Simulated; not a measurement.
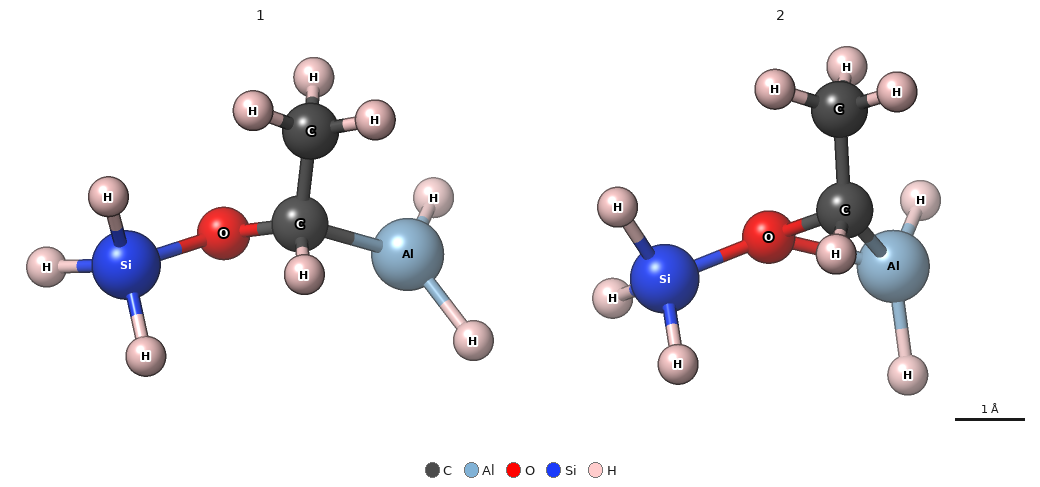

Two geometries of C₂H₉AlOSi (coarse preliminary run), drawn at one scale. One is the start of a relaxation, the other its converged end. Style: ball-and-stick. Shown at a tilt.

Theory: RKS PBE-D4/def2-SVP. (force threshold 0.03 eV/Å; at most 200 steps)

Q: Which geometry has the lower energy?

A: Structure 2 is the relaxed one. The start comes from a force field. The atom that moves furthest after the best rigid fit is an H atom (1.47 Å). By element the largest moves are H 1.47 Å, C 0.59 Å, Al 0.55 Å, O 0.48 Å, Si 0.38 Å. Among the contacts that change: Al–Si 4.285 → 3.536 Å, Al–O 2.714 → 1.980 Å, C–O 1.428 → 1.546 Å, O–Si 1.783 → 1.710 Å. Bond angles that change, for instance: Al–C–O 104.4° → 67.0°, C–C–Al 109.2° → 126.7°, Al–C–H 103.2° → 118.6°. After 14 accepted moves (15 points after the start) the energy has fallen by 77.3 kJ/mol. Largest force component: 2.5 eV/Å at the start, 0.02 eV/Å at the end. The line search rejected the trial step at point 9 of the run, counted from 0. The run took 27 s on 4 threads of Arm Neoverse V1, with other jobs on the host.
